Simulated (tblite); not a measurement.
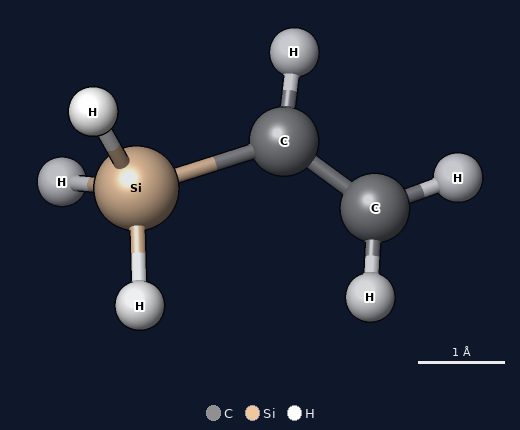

Fig. 1: The structure as given in the input (ball-and-stick view, seen at a tilt). Bond lengths as drawn: C–C 1.32 Å, C–H 1.08 Å, C–Si 1.88 Å and H–Si 1.46 to 1.47 Å.

Run report: C$_{2}$H$_{6}$Si, frequency calculation

System: C$_{2}$H$_{6}$Si (vinylsilane), SMILES C=C[SiH3].
Method: GFN2-xTB harmonic vibrations, gas phase (tblite 0.8.0).

## Input
```
{"job": {"kind": "ir", "xc": "GFN2-xTB", "basis": "xTB"}, "charge": 0, "multiplicity": 1}
C      1.524155    -0.103312    -0.279618
C      0.500517     0.053104     0.544701
Si    -1.311435     0.047871     0.038823
H      1.381282    -0.256384    -1.337729
H      2.551621    -0.085894     0.053971
H      0.713754     0.204198     1.597445
H     -2.038047    -0.899771     0.889013
H     -1.434505    -0.340941    -1.366105
H     -1.860219     1.393117     0.236378
```

The first line tells a small driver script what to run in tblite; the rest is the geometry in Å.

Hardware: 1 CPU thread, shared host.

Run as:
```bash
OMP_NUM_THREADS=1 python <driver script> task.json out
```

## The program's output
```
mode    cm-1     km/mol
  1      79.5      0.09
  2     292.4      0.46
  3     410.2      3.01
  4     543.2     62.37
  5     599.5     94.62
  6     712.5      2.30
  7     783.9    174.73
  8     788.8    211.14
  9     795.3    432.23
 10     920.4     16.97
 11    1009.8      8.79
 12    1030.6     12.14
 13    1278.0      1.46
 14    1424.3      1.35
 15    1671.9     13.79
 16    2237.8    426.63
 17    2245.9    251.28
 18    2267.8    269.52
 19    3019.3     43.79
 20    3066.5     46.00
 21    3095.0     49.07
ZPE 169.109  H(298)-E 185.196  G(298)-E 98.414 kJ/mol  S 291.07 J/(mol K)
```

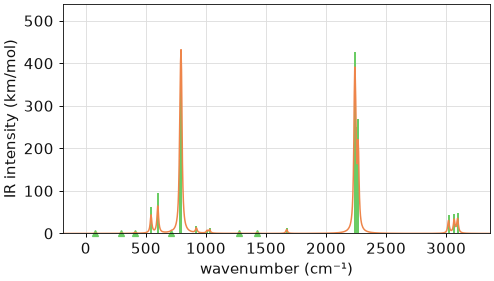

Fig. 2: Harmonic infrared spectrum, unscaled: sticks (degenerate modes added up, dark ones marked on the axis) with a Lorentzian envelope of 16 cm⁻¹ full width, scaled to the tallest stick. 21 modes from 80 to 3095 cm⁻¹, none imaginary. The strongest line is at 795 cm⁻¹ (432 km/mol).

## Key numbers

| quantity | value |
| --- | --- |
| outcome | converged |
| total energy | −245.4568 eV |
| zero-point energy | 40.4180 kcal/mol |
| peak memory | 0.19 GiB |

The GFN2-xTB harmonic vibrations run behind this (9 atoms in its input) took 0.17 s on one thread of Arm Neoverse V1. The machine was shared with other jobs, which can slow a run.
